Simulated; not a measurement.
# NaGeCl3 (built on the sites of a database entry of CsGeBr3): following an unstable mode

Which phase does NaGeCl3 (built on the sites of a database entry of CsGeBr3) fall into along its unstable mode, and how much energy does it gain?

Calculated with an electronic-structure code; DFT PBEsol, scalar-relativistic, plane waves, PAW.

The structure was built from a prototype and need not be the compound's stable phase.

**1. Set-up**

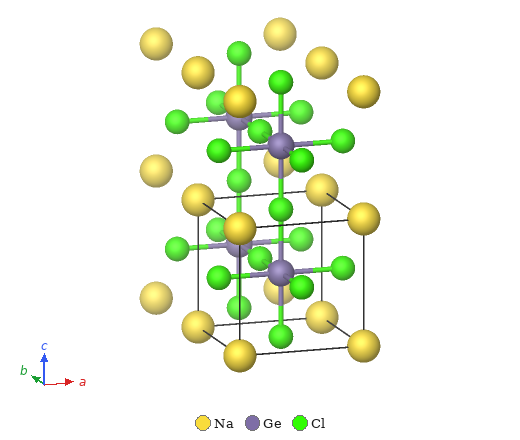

Start, viewed slightly off an axis; sodium yellow, germanium purple, chlorine green. 1×2×2 cells are drawn. Some periodic images of atoms are drawn too.

**2. Phonons on a q mesh**

The cell comes from relaxations at this level that are not shown. Stability and thermal properties need the whole zone. Linear response on a 2×2×2 q mesh gives force constants as far as a supercell of that size would, and the tensors from the zone-centre run are typed in so that the long-range dipole term is interpolated apart.

Contents of input.yaml:

```yaml
crystal:
  lattice:
    - [5.1317724219, 0.0, 0.0]
    - [0.0, 5.1317724219, 0.0]
    - [0.0, 0.0, 5.1317724219]
  atoms:
    - { symbol: Na, position: [0.0, 0.0, 0.0] }
    - { symbol: Ge, position: [0.5, 0.5, 0.5] }
    - { symbol: Cl, position: [0.5, 0.5, 0.0] }
    - { symbol: Cl, position: [0.5, 0.0, 0.5] }
    - { symbol: Cl, position: [0.0, 0.5, 0.5] }
kpoints:
  mp_grid: { grid: [6, 6, 6] }
hamiltonian:
  xc: pbesol
scf:
  occupations: { method: fixed }
output:
  eigenvalues: true
phonons:
  method: dfpt
  qmesh: [2, 2, 2]
  temperatures: { t_max: 1000, t_step: 50 }
  qpath:
    path:
      - [[0.0, 0.0, 0.0], [0.0, 0.5, 0.0], [0.5, 0.5, 0.0], [0.0, 0.0, 0.0], [0.5, 0.5, 0.5], [0.0, 0.5, 0.0]]
      - [[0.5, 0.5, 0.5], [0.5, 0.5, 0.0]]
    npoints: 10
  non_analytic_term:
    high_frequency_dielectric_tensor: [[7.4418, 0.0, 0.0], [0.0, 7.4418, 0.0], [0.0, 0.0, 7.4418]]
    born_effective_charges:
      - { species: Na, tensor: [[1.3111, 0.0, 0.0], [0.0, 1.3111, 0.0], [0.0, 0.0, 1.3111]] }
      - { species: Ge, tensor: [[5.0442, 0.0, 0.0], [0.0, 5.0442, 0.0], [0.0, 0.0, 5.0442]] }
      - { species: Cl, tensor: [[-0.548, 0.0, 0.0], [0.0, -0.548, 0.0], [0.0, 0.0, -5.2593]] }
      - { species: Cl, tensor: [[-0.548, 0.0, 0.0], [0.0, -5.2593, 0.0], [0.0, 0.0, -0.548]] }
      - { species: Cl, tensor: [[-5.2593, 0.0, 0.0], [0.0, -0.548, 0.0], [0.0, 0.0, -0.548]] }
    source: "zone-centre run at this cell"
```

Started as:

```console
> dft run input.yaml --threads 8 --pin off --max-ram 14336MiB --backend cpu --events-out ev --progress --plain --runs-dir out
```

Numbers of over 12 decimals in the logs are rounded to 6 here.

The program printed:

```text
Engine: dft, aarch64-unknown-linux-gnu
Pseudopotentials: kind: paw
Pseudopotential: Na, paw, valence charge 9, recommended cutoff 420 eV (normal), Na.paw
Pseudopotential: Ge, paw, valence charge 14, recommended cutoff 420 eV (normal), Ge.paw
Pseudopotential: Cl, paw, valence charge 7, recommended cutoff 420 eV (normal), Cl.paw
Functional definition: PBEsol
  exchange = pbesol_x
  correlation = pbesol_c
Crystal: 5 atoms, lattice volume = 135.146 Å³
Basis set: ecut = 420 eV, 2601 PW (Γ), exchange–correlation on 72×72×72 points (8 copies of the dense FFT grid, shifted against one another)
Bands: 27, of which v1, the nominal top of the filled ones, is band 22 counted from 1 (21 counted from 0)
Symmetry: 48 space group operations
k-points: 20 of 216
Non-local potential: Na, projectors of the file, l = 0: 3, l = 1: 2, l = 2: 1
Non-local potential: Ge, projectors of the file, l = 0: 2, l = 1: 2, l = 2: 3, l = 3: 1
Non-local potential: Cl, projectors of the file, l = 0: 2, l = 1: 2, l = 2: 2
PAW form: soft (Blöchl's): semilocal exchange-correlation on the pseudo side does not see the compensation charge
PAW frozen core: Na, regenerated for the run's functional, and the local potential with it (the file was generated under x = pbe(κ = 0.804, μ = 0.219515), c = pbe(β = 0.066725))
PAW frozen core: Ge, regenerated for the run's functional, and the local potential with it (the file was generated under x = pbe(κ = 0.804, μ = 0.219515), c = pbe(β = 0.066725))
PAW frozen core: Cl, regenerated for the run's functional, and the local potential with it (the file was generated under x = pbe(κ = 0.804, μ = 0.219515), c = pbe(β = 0.066725))
PAW one-centre angular grid: Na, 110 points (default); XC on 64 Gauss nodes
PAW one-centre angular grid: Ge, 590 points (default); XC on 64 Gauss nodes
PAW one-centre angular grid: Cl, 110 points (default); XC on 64 Gauss nodes
Initial density: superposition of atomic densities (neutral atoms: chi_scale 0, normalization atom), corrected by the library's trained network
Initial wavefunctions: pseudopotential atomic-orbital guess
Functional: x = pbesol(κ = 0.804, μ = 0.123457), c = pbesol(β = 0.046)
SCF iter   1: F=—  HF=-8917.146432 eV  |F-HF|=—  |Δ(HF+E_count)|=         —  Δρ=2.62e-3  dr2=1.07e-2  ethr=1.77e-3  ⟨swp⟩=4.7  Hψ=2017  notcnv=0  defer=43
preconditioner: auto → Resta (q_TF=auto, 2.263 Å⁻¹)  ε∞=3.4  [insulator: Δε(μ)=0.340 eV  Ē_g=10.564 eV  n_scr=26 (ndim 8)  ℏωp=16.3 eV  f_vac=0.182  ε∞_Penn≈3.4]
SCF iter   2: F=—  HF=-8917.140601 eV  |F-HF|=—  |Δ(HF+E_count)|=   5.83e-3  Δρ=1.29e-3  dr2=2.56e-3  ethr=2.44e-5  ⟨swp⟩=2.1  Hψ=1006  notcnv=0  defer=58
SCF iter   3: F=—  HF=-8917.139951 eV  |F-HF|=—  |Δ(HF+E_count)|=   6.49e-4  Δρ=2.37e-4  dr2=1.32e-4  ethr=5.81e-6  ⟨swp⟩=3.0  Hψ=999  notcnv=0  defer=57
SCF iter   4: F=—  HF=-8917.139937 eV  |F-HF|=—  |Δ(HF+E_count)|=   1.43e-5  Δρ=1.07e-4  dr2=2.07e-5  ethr=2.99e-7  ⟨swp⟩=2.0  Hψ=973  notcnv=0  defer=48
SCF iter   5: F=—  HF=-8917.139934 eV  |F-HF|=—  |Δ(HF+E_count)|=   2.64e-6  Δρ=4.87e-5  dr2=3.76e-6  ethr=4.71e-8  ⟨swp⟩=2.0  Hψ=960  notcnv=0  defer=21
SCF iter   6: F=—  HF=-8917.139934 eV  |F-HF|=—  |Δ(HF+E_count)|=   6.58e-7  Δρ=1.67e-5  dr2=6.15e-7  ethr=8.55e-9  ⟨swp⟩=2.0  Hψ=926  notcnv=0  defer=20
SCF iter   7: F=—  HF=-8917.139934 eV  |F-HF|=—  |Δ(HF+E_count)|=   2.73e-8  Δρ=6.11e-6  dr2=4.64e-8  ethr=1.40e-9  ⟨swp⟩=2.0  Hψ=940  notcnv=0  defer=20
SCF iter   8: F=—  HF=-8917.139934 eV  |F-HF|=—  |Δ(HF+E_count)|=   1.32e-8  Δρ=3.17e-6  dr2=7.87e-9  ethr=1.06e-10  ⟨swp⟩=2.0  Hψ=948  notcnv=0  defer=20
SCF iter   9: F=—  HF=-8917.139934 eV  |F-HF|=—  |Δ(HF+E_count)|=   2.40e-9  Δρ=3.53e-7  dr2=1.39e-10  ethr=1.79e-11  ⟨swp⟩=2.0  Hψ=878  notcnv=0  defer=20
SCF iter  10: F=-8917.139934 eV  HF=-8917.139934 eV  |F-HF|=3.64e-12  |Δ(HF+E_count)|=  2.80e-10  Δρ=5.69e-8  dr2=4.75e-12  ethr=1.00e-12  ⟨swp⟩=10.1  Hψ=3289  notcnv=0
SCF 1 converged in 10 iterations: F = -8917.139934 eV  dr2 = 4.75e-12
  greatest PAW one-centre occupation: 0.999 electrons in one spin orbital (limit 2), on the Na atom at site 0 (counted from 0), in its partial waves of l = 0
NSCF: frozen V_eff on 20 k-points
NSCF: frozen V_eff on 64 k-points
DFPT response loops at q = (0, 0, 0) (fractional): preconditioner auto → none (the input reference at scf.mixing.eps_inf says where Resta's filter doesn't serve); β = 0.50; Broyden in place of MSR1
NSCF: frozen V_eff on 128 k-points
DFPT response loops at q = (0, 0, -0.5) (fractional): mixed as the last ones told, above
NSCF: frozen V_eff on 128 k-points
DFPT response loops at q = (0, -0.5, -0.5) (fractional): mixed as the last ones told, above
NSCF: frozen V_eff on 128 k-points
DFPT response loops at q = (-0.5, -0.5, -0.5) (fractional): mixed as the last ones told, above
SCF converged after 10 iterations
Free energy (F): -8917.139934 eV
Harris-Foulkes:  -8917.139934 eV  (|F-HF|=3.64e-12)
Internal energy: -8917.139934 eV  (E = F + TS)
E sigma→0 (E₀):  -8917.139934 eV
Fermi energy:    4.558394 eV
--- Per-component energies (eV) ---
  E_band       = -513.575533
  E_kinetic    = 711.673745
  E_local      = -5097.437225  (includes V_loc(G=0)·N_el)
  E_nonlocal   = 616.422522
  E_hartree    = 2031.809197
  E_xc         = -430.654039
  E_vxc        = -477.304268  (∫ρ·V_xc dr)
  E_paw        = -4150.472660  (= ΣΔE_a)
  E_vpaw       = -330.549203  (= ΣTr[D̂ρ^β])
  E_aug_tail   = 0.000532  (compensation charges beyond the density's cutoff)
  E_ewald      = -2599.689931
  E_core_change = 1.207926  (= ΣΔE_core)
  E_smearing   = -0.000000  (= −TS)
  E_closure    = 0.000000  (closes the sum)
  Σ components = -8917.139934   (vs F -8917.139934, Δ=0.00e0)
--- Band table (eV; the first three rows and the last of 20) ---
  k-point 0: bands = [... 18 lower, 0.7072, 0.7881, 0.7881, 0.7881, 5.4204, 9.4726, 9.4726, 9.4818, ... 1 higher]
  k-point 1: bands = [... 18 lower, 0.6640, 0.7651, 0.7651, 0.8284, 5.7173, 9.0287, 9.2767, 9.4144, ... 1 higher]
  k-point 2: bands = [... 18 lower, 0.5804, 0.7638, 0.7638, 1.3674, 6.4483, 7.1180, 8.5864, 9.4073, ... 1 higher]
  k-point 19: bands = [... 18 lower, 1.3598, 1.3598, 1.3598, 4.5584, 4.9194, 4.9194, 4.9194, 6.3895, ... 1 higher]
--- Phonons (Γ-DFPT): 4 representative perturbations + reference (Σ response iterations 12) ---
  ASR residual: 3.311e-5 → 0.000e0 eV/Å²; symmetrization residual: 2.271e-6 eV/Å²
  ASR residual per site (eV/Å²): 1.76e-5 5.79e-6 3.31e-5 3.31e-5 3.31e-5
  Γ frequencies (cm⁻¹): -90.60 -90.60 -90.60 -45.97 -45.97 -45.97 0.00 0.00 0.00 26.85 26.85 26.85 91.47 91.47 91.47
--- Phonons (arbitrary-q DFPT): 4 irreducible q on the 2×2×2 mesh ---
  q = [0.0000, 0.0000, 0.0000] (star 1, of the zone-centre solve; hermiticity 8.53e-6, symmetrization 1.01e-10): -90.60 -90.60 -90.60 -45.97 -45.97 -45.97 -0.00 -0.00 0.00 26.85 26.85 26.85 91.47 91.47 91.47
  q = [0.0000, 0.0000, -0.5000] (star 3, 9 solved perturbations in 504 linear systems a pass and spin channel, the states on 64 of 216 k-point pairs; hermiticity 5.55e-7, symmetrization 4.55e-9): -82.61 -82.61 -28.99 -28.99 15.52 15.52 52.21 64.32 65.66 67.71 67.71 82.93 82.93 183.46 257.21
  q = [0.0000, -0.5000, -0.5000] (star 3, 9 solved perturbations in 504 linear systems a pass and spin channel, the states on 64 of 216 k-point pairs; hermiticity 1.11e-6, symmetrization 1.53e-8): -80.23 -80.23 -75.06 -71.16 29.20 54.98 54.98 71.59 72.02 72.02 116.05 184.86 184.86 230.18 262.85
  q = [-0.5000, -0.5000, -0.5000] (star 1, 4 solved perturbations in 184 linear systems a pass and spin channel, the states on 64 of 216 k-point pairs; hermiticity 8.04e-7, symmetrization 1.81e-9): -84.12 -84.12 -84.12 -75.14 -75.14 -75.14 121.93 121.93 121.93 176.30 176.30 176.30 229.58 229.58 269.77
  sum rule: each row above includes the acoustic sum rule's correction from the zone centre's row sums; it moved no ω² by more than (0.50 cm⁻¹)²
  mesh force constants: q→R imaginary residual 8.27e-18; ASR residual 3.311e-5 → 0.000e0 eV/Å²; symmetrization residual 5.329e-15 eV/Å²
  interpolated dispersion: 63 rows × 15 modes
  density of states and harmonic sums: on the 12×12×12 q-mesh, interpolated from the force constants of a 2×2×2 supercell (with the dipole–dipole term of supplied tensors)
  largest difference from the sums on the solved wave vectors: F 9.57e-2 eV, S 9.60e-5 and C_V 4.79e-5 eV/K
  zero-point energy: 0.073201 eV/cell   skipped modes (ω ≤ 0): 414, of them read as no rigid motion or as one in doubt: 411 (4.844e0 modes/cell left out, lowest -90.60 cm⁻¹)   left out of the sums: 3.23e-1 of the cell's modes: C_V's classical limit lies that fraction below 3 k_B per atom; for a crystal, a wire or a layer, F and S can be off by more, and a phonons.interpolated_qmesh denser along its periods is the remedy for the sampling
```

It took 2 min on 8 threads of Arm Neoverse N1, shared host; peak memory 1.1 GiB; 15 min of CPU time.

In the SCF lines HF is the Harris–Foulkes energy and dr2 the Hartree energy of the density residual, in eV; the loop may stop once dr2 is under the threshold and the program's other checks hold. Hψ counts applications of the Hamiltonian.

This step gave:

- gap on the k-mesh: 0.3610 eV
- volume per atom: 27.03 Å³
- sum-rule residual before enforcement: 3.31e-5 eV/Å²
- lowest frequency on the path: -90.60 cm⁻¹
- point group: m-3m
- highest frequency on the path or at a solved wavevector: 269.8 cm⁻¹
- highest optical mode at the zone centre (no LO-TO term): 91.47 cm⁻¹
- lowest optical zone-centre mode: -90.6 cm⁻¹
- lowest mode on the q mesh (acoustic modes at Γ apart): -90.6 cm⁻¹

Frequencies (cm⁻¹) solved at each irreducible wavevector; negative means imaginary. Frequencies by wavevector, by row:

| q in reciprocal lattice units | star | mode 1 | mode 2 | mode 3 | mode 4 | mode 13 | mode 14 | mode 15 |
| --- | --- | --- | --- | --- | --- | --- | --- | --- |
| 0 0 0 | 1 | -90.6 | -90.6 | -90.6 | -46 | 91.5 | 91.5 | 91.5 |
| 0 0 -0.5 | 3 | -82.6 | -82.6 | -29 | -29 | 82.9 | 183.5 | 257.2 |
| 0 -0.5 -0.5 | 3 | -80.2 | -80.2 | -75.1 | -71.2 | 184.9 | 230.2 | 262.9 |
| -0.5 -0.5 -0.5 | 1 | -84.1 | -84.1 | -84.1 | -75.1 | 229.6 | 229.6 | 269.8 |

Interpolated from a 2×2×2 q mesh, with the LO-TO term (at Γ the limit along the path; where Γ stands inside the path, tables give the limit on arrival). Phonon branches along the path, in cm⁻¹:

| point | branch 1 | branch 2 | branch 3 | branch 4 | branch 12 | branch 13 | branch 14 | branch 15 |
| --- | --- | --- | --- | --- | --- | --- | --- | --- |
| Γ | -91 | -91 | -88 | -46 | 91 | 92 | 92 | 239 |
| X | -83 | -83 | -29 | -29 | 83 | 83 | 184 | 257 |
| M | -80 | -80 | -75 | -71 | 185 | 185 | 230 | 263 |
| Γ | -91 | -91 | -88 | -46 | 91 | 92 | 92 | 239 |
| R | -84 | -84 | -84 | -75 | 176 | 230 | 230 | 270 |
| X | -83 | -83 | -29 | -29 | 83 | 83 | 184 | 257 |
| jump to R | -84 | -84 | -84 | -75 | 176 | 230 | 230 | 270 |
| M | -80 | -80 | -75 | -71 | 185 | 185 | 230 | 263 |

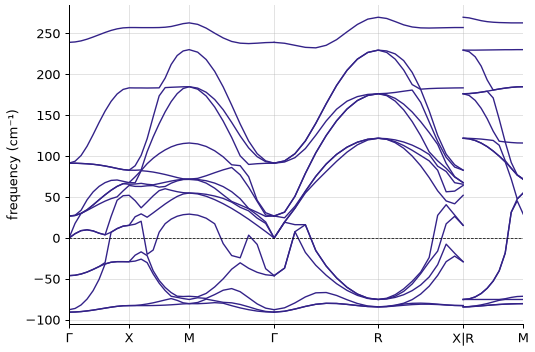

Phonon branches along the path.

Symmetry leaves 4 wavevectors to solve. The lowest mode among them, the acoustic zeros apart, lies at Γ and is imaginary, 90.6i cm⁻¹, so the energy falls along it.

**3. The mode frozen in, largest atomic shift 0 Å**

The mode followed lies at Γ with frequency 90.6i cm⁻¹ and is 3-fold degenerate, the softest among the wavevectors solved. At small amplitude the distorted cell has space group no. 38 by a symmetry search on the positions. The undistorted cell that holds it gives the zero of energy on the same k mesh.

input.yaml, the sections that differ from step 2:

```yaml
scf:
  occupations: { method: gaussian, width: 0.02 }
output:
  forces: true
  stress: true
  eigenvalues: true
# crystal, kpoints, hamiltonian: as in step 2
# phonons: removed
```

The program printed:

```text
[...]
Crystal: 5 atoms, lattice volume = 135.146 Å³
Basis set: ecut = 420 eV, 2601 PW (Γ), exchange–correlation on 72×72×72 points (8 copies of the dense FFT grid, shifted against one another)
Bands: 27, of which v1, the nominal top of the filled ones, is band 22 counted from 1 (21 counted from 0)
Symmetry: 48 space group operations
[...]
k-points: 20 of 216
[...]
k-point 0: bands = [... 18 lower, 0.7072, 0.7881, 0.7881, 0.7881, 5.4205, 9.4726, 9.4726, 9.4817, ... 1 higher]
  k-point 1: bands = [... 18 lower, 0.6640, 0.7651, 0.7651, 0.8284, 5.7174, 9.0287, 9.2767, 9.4144, ... 1 higher]
  k-point 2: bands = [... 18 lower, 0.5805, 0.7638, 0.7638, 1.3674, 6.4483, 7.1180, 8.5864, 9.4073, ... 1 higher]
  k-point 19: bands = [... 18 lower, 1.3598, 1.3598, 1.3598, 4.5584, 4.9194, 4.9194, 4.9194, 6.3895, ... 1 higher]
[key lines of the parts left out:]
SCF converged after 7 iterations
Free energy (F): -8917.139934 eV
Fermi energy:    4.738268 eV
P = ⅓ Tr σ = 0.0003 GPa (0.003 kbar)
```

Wall time 1.6 s (8 threads); peak memory 0.53 GiB; 9.5 s of CPU time.

Numbers from this step:

| Quantity | Value |
| --- | --- |
| pressure | 2.86e-4 GPa |
| energy from the undistorted cell | 0 meV/atom |

At this level the gap is 0.36 eV on the k-mesh of the self-consistent run, which can miss the band edges.

**4. The mode frozen in, largest atomic shift 0.6 Å**

The atoms are moved along the unstable eigenvector, the largest shift by 0.6 Å, with the cell fixed.

input.yaml, the sections that differ from step 3:

```yaml
crystal:
  lattice:
    - [5.1317724219, 0.0, 0.0]
    - [0.0, 5.1317724219, 0.0]
    - [0.0, 0.0, 5.1317724219]
  atoms:
    - { symbol: Na, position: [0.0, 0.0826739835, 0.0826739835] }
    - { symbol: Ge, position: [0.5, 0.4988000496, 0.4988000496] }
    - { symbol: Cl, position: [0.5, 0.4767117752, -0.0045802052] }
    - { symbol: Cl, position: [0.5, -0.0045802052, 0.4767117752] }
    - { symbol: Cl, position: [0.0, 0.4767117752, 0.4767117752] }
# kpoints, hamiltonian, scf, output: as in step 3
```

The program printed:

```text
[...]
Crystal: 5 atoms, lattice volume = 135.146 Å³
Basis set: ecut = 420 eV, 2601 PW (Γ), exchange–correlation on 72×72×72 points (8 copies of the dense FFT grid, shifted against one another)
Bands: 27, of which v1, the nominal top of the filled ones, is band 22 counted from 1 (21 counted from 0)
Symmetry: 4 space group operations
[...]
k-points: 52 of 216 (time reversal used)
[...]
k-point 0: bands = [... 18 lower, 0.6279, 0.7123, 0.7306, 0.7468, 5.6320, 8.9798, 9.1036, 9.3166, ... 1 higher]
  k-point 1: bands = [... 18 lower, 0.5793, 0.6352, 0.6886, 0.8149, 5.9175, 8.7279, 8.9841, 9.2377, ... 1 higher]
  k-point 2: bands = [... 18 lower, 0.4892, 0.6124, 0.6864, 1.3281, 6.6158, 7.0335, 8.6544, 9.0297, ... 1 higher]
  k-point 51: bands = [... 18 lower, 1.1894, 1.2704, 1.3245, 4.1778, 4.8338, 4.8938, 5.0876, 6.6420, ... 1 higher]
[key lines of the parts left out:]
SCF converged after 7 iterations
Free energy (F): -8917.255713 eV
Fermi energy:    4.505774 eV
P = ⅓ Tr σ = 0.3645 GPa (3.645 kbar)
```

Run time: 12 s. Hardware: 8 threads; peak memory 0.54 GiB; 35 s of CPU time.

Numbers from this step:

| Quantity | Value |
| --- | --- |
| pressure | 0.3645 GPa |
| gap on the k-mesh | 0.6560 eV |
| energy from the undistorted cell | -23.16 meV/atom |

The energy, extrapolated to zero smearing, is -23.16 meV/atom against the undistorted cell.

The run ends at a pressure of 0.36 GPa, with forces up to 0.19 eV/Å.

**5. Energy along the mode, all amplitudes (two of the runs are shown above)**

An imaginary frequency means negative curvature, so the energy should fall and then rise again as anharmonic terms take over.

This step gave:

| Quantity | Value |
| --- | --- |
| depth at the lowest point sampled | 23.16 meV/atom |
| largest atomic shift at that point | 0.6 Å |

Energy from the parent against largest atomic shift:

| largest atomic shift (Å) | energy from the parent (meV/atom) |
| --- | --- |
| 0.000 | 0 |
| 0.040 | -0.139 |
| 0.080 | -0.553 |
| 0.140 | -1.68 |
| 0.220 | -4.07 |
| 0.320 | -8.29 |
| 0.450 | -15.2 |
| 0.600 | -23.2 |

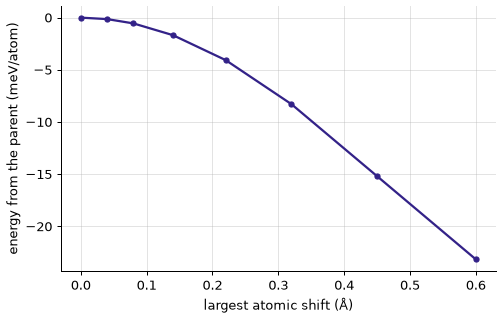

Energy from the parent, plotted against largest atomic shift.

Displacement at unit largest shift by atom:

| atom | x (Å) | y (Å) | z (Å) | size |
| --- | --- | --- | --- | --- |
| Na1 | 0.000 | 0.707 | 0.707 | 1.000 |
| Ge2 | 0.000 | -0.010 | -0.010 | 0.014 |
| Cl3 | 0.000 | -0.199 | -0.039 | 0.203 |
| Cl4 | 0.000 | -0.039 | -0.199 | 0.203 |
| Cl5 | 0.000 | -0.199 | -0.199 | 0.281 |

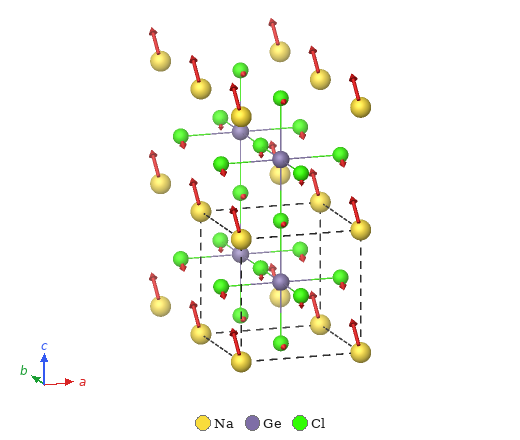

Displacement at unit largest shift as arrows, the longest 1.000 Å. 1×2×2 cells are drawn. Some periodic images of atoms are drawn too.

The lowest of the steps tried is the last one, at 0.6 Å, 23.2 meV/atom below the parent; the bottom of the well need not coincide with a step.

(Continued in part 2 of 3.)

[Logs are printed without paths, hosts, clocks, repeated set-up lines and the standing remarks that a program may print on its own settings, such as how far it seeks lower states.]

[Hosts, paths, dates, database ids (printed as entryN), source tags and the programs' standing remarks are cut or masked in the printed files.]
